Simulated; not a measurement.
A series of calculations on ZrNH4OF3

### Relaxation

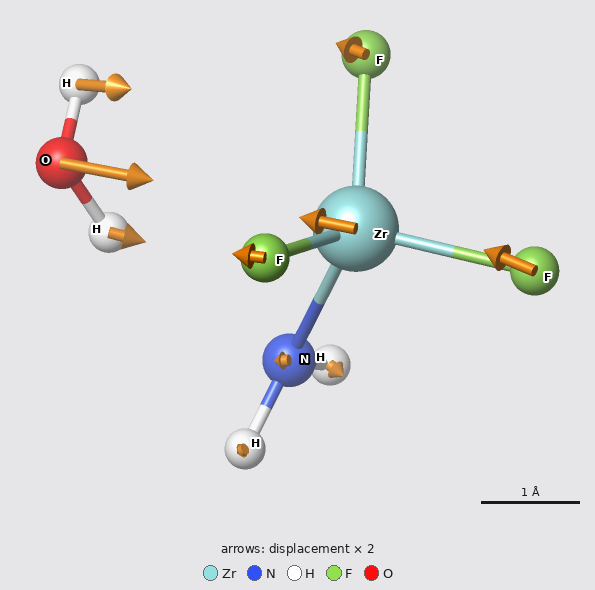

This is a relaxation of ZrNH₄OF₃. The starting structure is drawn; orange arrows show the displacements, 2 times their true length. The two geometries are superimposed by the best rigid fit.

Style: ball-and-stick. Shown from a free direction.

The run was meant to prepare an end point of a later path (reaction) calculation, from a guessed geometry; whether the relaxed structure still is that end point isn't judged here.

All numbers below come from RKS PBE-D4/def2-SVP. Set-up: no spin polarisation; force threshold 0.03 eV/Å; at most 50 steps.

### What happened in the run?

After 9 geometry steps the energy has fallen by 11.2 kcal/mol. Largest force component: 1.6 eV/Å at the start, 0.016 eV/Å at the end. The O atom moves most after the best rigid fit: 0.52 Å. By element the largest moves are O 0.52 Å, H 0.38 Å, Zr 0.32 Å, F 0.32 Å, N 0.09 Å. Some distances before and after: O–Zr 3.254 → 2.421 Å, H–Zr 3.558 → 2.915 Å, H–Zr 2.971 → 2.515 Å, N–Zr 2.159 → 2.085 Å. New bonds form, among them: O–Zr (3.25 → 2.42 Å). Among the angles between lasting bonds that change: F–Zr–F 103.2° → 97.5°, N–Zr–F 107.4° → 102.1°, F–Zr–F 119.4° → 123.1°. Cost: 17 s on 4 threads of Arm Neoverse V2, with other jobs on the host, peak memory 0.17 GiB.

Limits of the set-up: the start holds two separate molecules, 2.3 Å apart at their closest, whose relative position is a soft coordinate.

### Relaxation

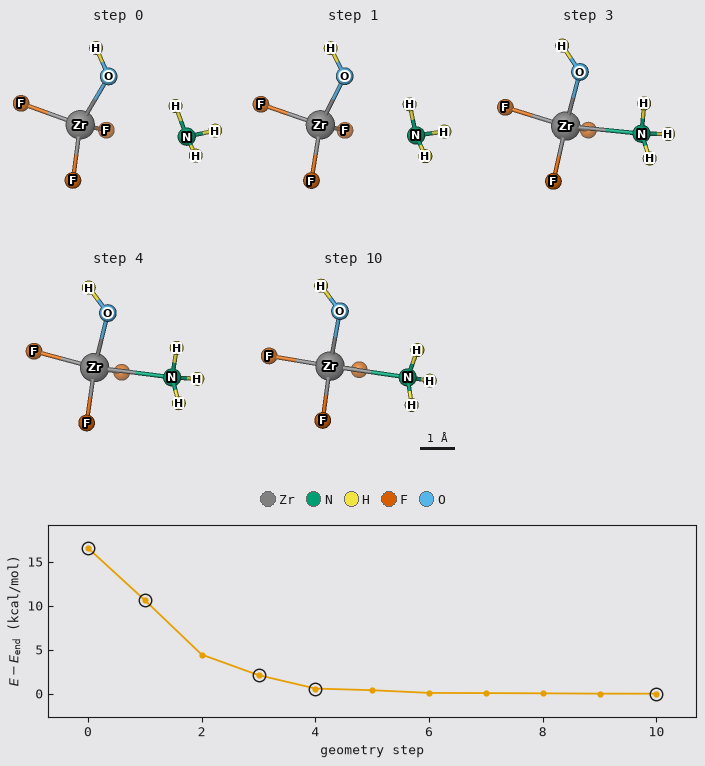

Frames of a relaxation of ZrNH4OF3, marked on the history of the run. Style: ball-and-stick. Shown at a tilt.

The run was meant to prepare an end point of a later path (reaction) calculation, from a guessed geometry; whether the relaxed structure still is that end point isn't judged here.

Method: RKS PBE-D4/def2-SVP.

The input:
```yaml
crystal:
  periodic: [false, false, false]
  atoms:
    - { symbol: Zr, position_ang: [-0.459539, -0.207256, -0.531548] }
    - { symbol: "N", position_ang: [-0.104023, 0.389042, 2.785794] }
    - { symbol: H, position_ang: [0.371581, -0.251067, 3.435078] }
    - { symbol: H, position_ang: [-0.179644, 1.298669, 3.259368] }
    - { symbol: F, position_ang: [1.071354, -1.320555, -0.229113] }
    - { symbol: F, position_ang: [-0.049929, 1.657819, -0.702275] }
    - { symbol: F, position_ang: [-1.131929, -0.724044, -2.243626] }
    - { symbol: O, position_ang: [-2.000412, -0.582097, 0.735181] }
    - { symbol: H, position_ang: [-2.897093, -0.897593, 0.524883] }
    - { symbol: H, position_ang: [-1.074766, 0.027382, 2.651556] }
basis:
  gaussian: { orbitals: def2-SVP }
hamiltonian:
  xc: pbe
  dispersion: d4
relax:
  f_tol: 0.03
  max_steps: 50
```

Launched with:
```bash
dft run input.yaml --threads 4 --pin off --max-ram 5120MiB --backend cpu --events-out ev --progress --plain --runs-dir out
```

> Describe the path.

The energy falls by 16.6 kcal/mol in 10 geometry steps. The largest force component goes from 1.3 to 0.0046 eV/Å. H4 moves most after the best rigid fit: 0.75 Å. By element the largest moves are H 0.75 Å, F 0.59 Å, Zr 0.49 Å, N 0.45 Å, O 0.29 Å. Some distances before and after: Zr1–H4 4.089 → 3.026 Å, Zr1–H3 4.053 → 3.026 Å, Zr1–N2 3.389 → 2.468 Å, Zr1–H10 3.250 → 2.960 Å. New bonds form, among them: Zr1–N2 (3.39 → 2.47 Å). Among the angles between lasting bonds that change: F5–Zr1–F7 105.4° → 100.4°, F7–Zr1–O8 104.0° → 99.3°, F5–Zr1–F6 114.1° → 118.5°. The run took 19 s on 4 threads of Arm Neoverse V2, on a shared host, peak memory 0.18 GiB. From step 0 to 1: H4 moves most (0.19 Å), energy −5.92 kcal/mol. From step 1 to 3: H atoms move most (0.39 Å), energy −8.53 kcal/mol. From step 3 to 4: F6 moves most (0.12 Å), energy −1.52 kcal/mol. From step 4 to 10: H10 moves most (0.19 Å), energy −0.58 kcal/mol.

| step | E − E(0), kcal/mol | largest force component, eV/Å |
| --- | --- | --- |
| 0 | 0.00 | 1.3487 |
| 1 | -5.92 | 0.5908 |
| 2 | -12.12 | 0.8874 |
| 3 | -14.45 | 1.2109 |
| 4 | -15.98 | 0.5147 |
| 5 | -16.17 | 0.3197 |
| 6 | -16.47 | 0.0891 |
| 7 | -16.50 | 0.1573 |
| 8 | -16.52 | 0.2345 |
| 9 | -16.56 | 0.0556 |
| 10 | -16.56 | 0.0046 |

Limits of the set-up: the start holds two separate molecules, 2.2 Å apart at their closest, whose relative position is a soft coordinate.

### Path

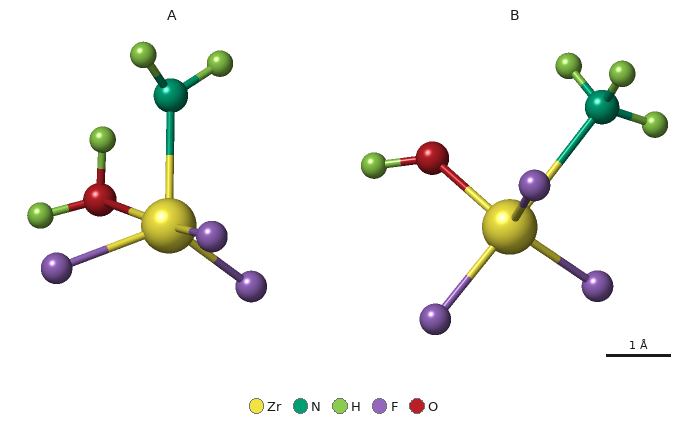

The two relaxed end points of a path for ZrNH4OF3. Style: ball-and-stick. Shown from a free direction.

All numbers below come from RKS PBE-D4/def2-SVP.

Run with 7 movable images; climbing image; force threshold 0.05 eV/Å; iteration limit 60.

Start:
```xyz
10

Zr   -0.0941    0.0517    0.1472
N    -0.0397   -0.0434    2.2298
H     0.3793   -0.8425    2.7237
H     0.0705    0.7784    2.8389
F     1.7451   -0.2655   -0.3203
F    -0.3916    1.8109   -0.5615
F    -0.8366   -1.5485   -0.6506
O    -2.3946    0.1578    0.8946
H    -2.8907   -0.6317    0.6029
H    -2.0021   -0.0771    1.7806
```

End:
```xyz
10

Zr   -0.4965   -0.1404   -0.0468
N    -0.1971    0.2843    2.3659
H     0.5461   -0.2878    2.7897
H     0.0160    1.2675    2.5827
F     0.9778   -1.3457    0.3162
F    -0.1430    1.7652   -0.0916
F    -0.7737   -0.4866   -1.9256
O    -2.2561   -0.6843    0.6389
H    -3.0533   -1.0312    0.2060
H    -1.0747    0.0493    2.8500
```

> What barrier does the band find between them, and by what path?

Forward barrier 8.0 kJ/mol, backward barrier 104.5 kJ/mol, with image 1 at the top; the reaction energy is −96.4 kJ/mol. A hydrogen atom shifts from one atom to another. Breaking: O8–H10 (1.00 → 1.12 at the top → 2.61 Å). Forming: N2–H10 (2.01 → 1.45 at the top → 1.03 Å). The band converged in 24 iterations, with a climbing image at the top. At the top, the vibrational analysis gives one imaginary mode (444i cm⁻¹), as a transition state must have.

Energies of the converged images:

| image | path (Å) | E (kJ/mol) |
| --- | --- | --- |
| 0 | 0.00 | 0.0 |
| 1 | 0.77 | 8.0 |
| 2 | 1.34 | -41.7 |
| 3 | 1.91 | -67.3 |
| 4 | 2.49 | -80.5 |
| 5 | 3.06 | -90.3 |
| 6 | 3.63 | -95.9 |
| 7 | 4.20 | -95.7 |
| 8 | 4.77 | -96.4 |

The geometry at the top of the path:

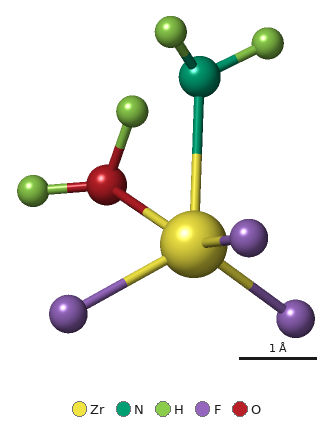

Cost: 4.1 min on 4 threads of Arm Neoverse V2, on a shared host, peak memory 0.18 GiB.
